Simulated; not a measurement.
# SrCa: a trial structure relaxed, part 2 of 2

Where does SrCa go from the start given, litharge type (P4/nmm, No. 129)?

DFT PBE, scalar-relativistic, plane waves, PAW.

## 4. The relaxation

The input, input.yaml:

```yaml
crystal:
  lattice:
    - [4.0837169605, 0.0, 0.0]
    - [0.0, 4.0837169605, 0.0]
    - [0.0, 0.0, 5.8065293845]
  atoms:
    - { symbol: Sr, position: [0.5, 0.5, 0.5] }
    - { symbol: Ca, position: [0.0, 0.0, 0.0] }
basis:
  ecutwfc: 420
kpoints:
  mp_grid: { grid: [14, 14, 10] }
hamiltonian:
  xc: pbe
scf:
  occupations: { method: gaussian, width: 0.1 }
output:
  forces: true
  stress: true
  eigenvalues: true
  write_density: true
  write_potential: true
  elf: true
  volumetric_format: npy
relax:
  adjacent_minimum: "off"
  f_tol: 0.01
  max_steps: 80
  cell: { stress_tol: 0.05 }
```

Started as:

```bash
$ dft run input.yaml --threads 1 --pin off --max-ram 2560MiB --backend cpu --events-out ev --progress --plain --runs-dir out
```

The log of the run, shortened:

```text
Warning: RAYON_NUM_THREADS=1 ignored (pool sized by the plan → 1); use --threads N
[...]
Pseudopotentials: kind: paw
Pseudopotential: Sr, paw, valence charge 10, recommended cutoff 420 eV (normal), Sr.paw
Pseudopotential: Ca, paw, valence charge 10, recommended cutoff 420 eV (normal), Ca.paw
Functional definition: PBE
[...]
Crystal: 2 atoms, lattice volume = 96.834 Å³
Basis set: ecut = 420 eV, 1891 PW (Γ), exchange–correlation on 60×60×80 points (8 copies of the dense FFT grid, shifted against one another)
Bands: 14, of which v1, the nominal top of the filled ones, is band 10 counted from 1 (9 counted from 0)
Symmetry: 16 space group operations
Space group: P4/mmm (ITA 123), of the structure as read, at distance tolerance 4.6e-5 Å
k-points: 216 of 1960
[...]
SCF iter   1: F=—  HF=-5361.053927 eV  |F-HF|=—  |Δ(HF+E_count)|=         —  Δρ=1.13e-3  dr2=2.55e-3  ethr=1.77e-3  ⟨swp⟩=8.3  Hψ=22730  notcnv=0
[...]
--- Stress (GPa, compression-positive) ---
        0.026172       0.000000      -0.000000
        0.000000       0.026172      -0.000000
       -0.000000      -0.000000       0.010914
  P = ⅓ Tr σ = 0.0211 GPa (0.211 kbar)
--- Band table (eV; the first three rows and the last of 216) ---
  k-point 0: bands = ["-37.2204", "-31.2855", "-18.2062", "-18.1750", "-18.1750", "-13.2827", "-13.2096", "-13.2096", "1.2385", "4.5229", "5.5006", "6.1377", "7.3130", "7.3130"]
[...]
--- Relaxed structure (4 steps of the walk, 4 accepted, 1 SCFs on fresh bases) ---
  F+E_penalty+E_count = -5361.05534262 eV   max|allowed force component| = 2.761e-30 eV/Å   (the final SCF, on the basis selected at the relaxed cell)
  cell:  # Å, volume = 96.3869 Å³
    - [4.0971573994029935, 3.896442052543506e-33, 2.8045819169406552e-33]
    - [3.896442052543506e-33, 4.0971573994029935, 1.070451113336128e-33]
    - [4.4748158011122484e-33, 1.522046190854506e-33, 5.741861592714029]
  atoms:
    - { symbol: Sr, position: [0.5, 0.5, 0.49999999999999994] }
    - { symbol: Ca, position: [1.7317003315726935e-35, 7.368937581160398e-36, 2.0730218268682253e-36] }
```

It took 38 s on 1 thread of Intel Xeon 6975P-C (Granite Rapids), shared host; peak memory 0.6 GiB.

The steps of the relaxation:

| step | energy from step 1 (eV/cell) | largest force component (eV/Å) | pressure (GPa) | volume (Å³) |
| --- | --- | --- | --- | --- |
| 1 | 0.0000 | 0.0000 | -0.04 | 96.83 |
| 2 | -0.0001 | 0.0000 | -0.03 | 96.71 |
| 3 | -0.0003 | 0.0000 | 0.03 | 96.32 |
| 4 | -0.0004 | 0.0000 | 0.02 | 96.39 |
| 5 | -0.0004 | 0.0000 | 0.02 | 96.39 |

Step 1 is the start. Step 5 repeats the geometry before it on a plane-wave basis chosen anew for that cell, so its energy need not be comparable with the rows above.

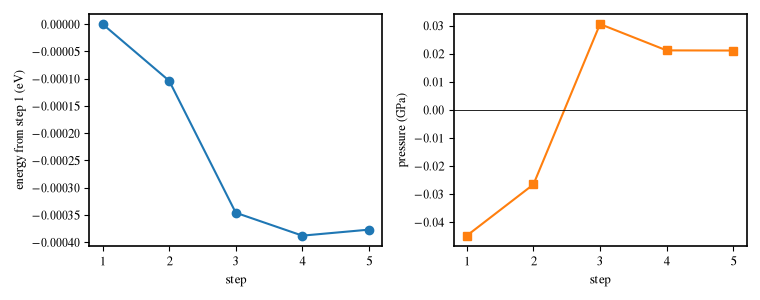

Energy and pressure along the relaxation.

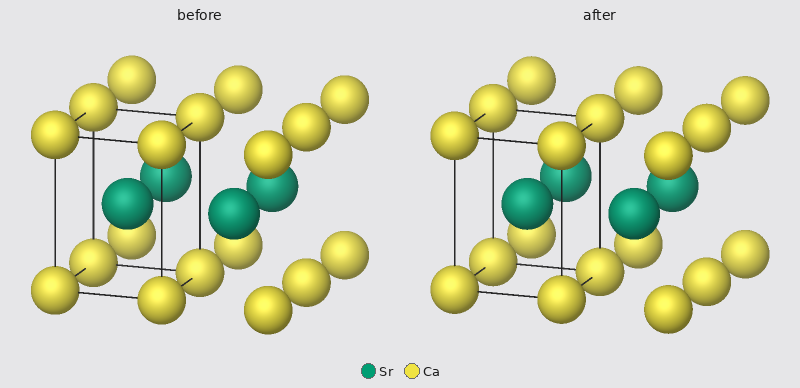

Before and after, at one scale. The change is too small to see at this scale.

|  | before | after | change |
| --- | --- | --- | --- |
| a (Å) | 4.084 | 4.097 | +0.3 % |
| b (Å) | 4.084 | 4.097 | +0.3 % |
| c (Å) | 5.807 | 5.742 | -1.1 % |
| volume (Å³/atom) | 48.42 | 48.19 | -0.5 % |
| shortest distance (Å) | 4.084 | 4.079 | -0.1 % |
| space group (0.01 Å) | P4/mmm | P4/mmm | same |

Forces and stress were held to the start's 16 operations: a distortion of lower symmetry was not tested.

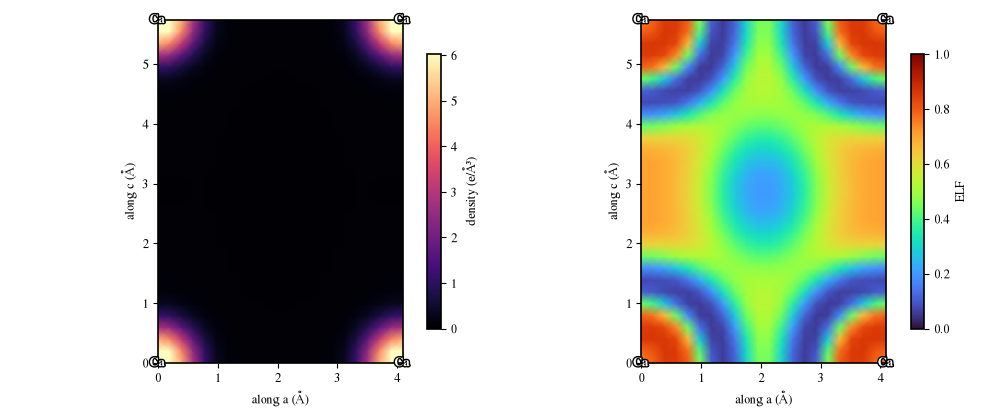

Density (left) and ELF (right) in a lattice plane of the grid's cell (edges 4.10 and 5.74 Å, at 0.000 of the third edge), which holds Ca. Only atoms in the plane are labelled; the density scale stops at 6.03 e/Å³. Both are smooth fields of the valence electrons: close to the nuclei they are not physical.

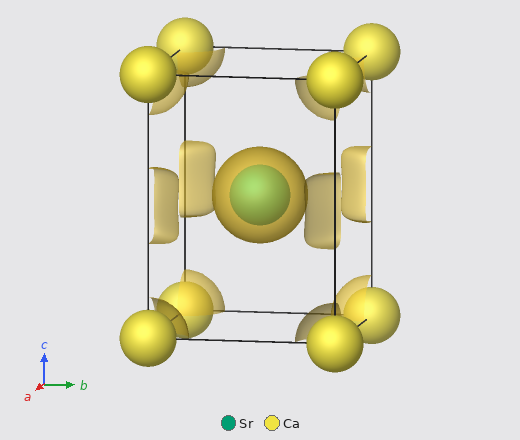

Surface of ELF = 0.65, drawn in one cell.

The highest ELF values outside the cores: 0.71 between the atoms, 2.6 Å from Ca.

## 5. Results

The summary covers parts 1 to 2. Changes of volume or cell count from the first structure of part 1.

Formation energies count from the elements, computed with the same settings in runs not shown here.

```
                          quantity                                                                      value
                              cell  a = 4.097 Å, b = 4.097 Å, c = 5.742 Å, α = 90.00°, β = 90.00°, γ = 90.00°
                       space group                                                           P4/mmm (No. 123)
                            volume                                                              48.19 Å³/atom
                   gap on the mesh                                                               none (metal)
formation energy from the elements                                                             +0.018 eV/atom
```

In words: The structure ended in another space group than at the start: P4/nmm to P4/mmm. The formation energy of +0.02 eV/atom is positive, so the elements lie lower than this structure; another structure of the compound can lie lower.
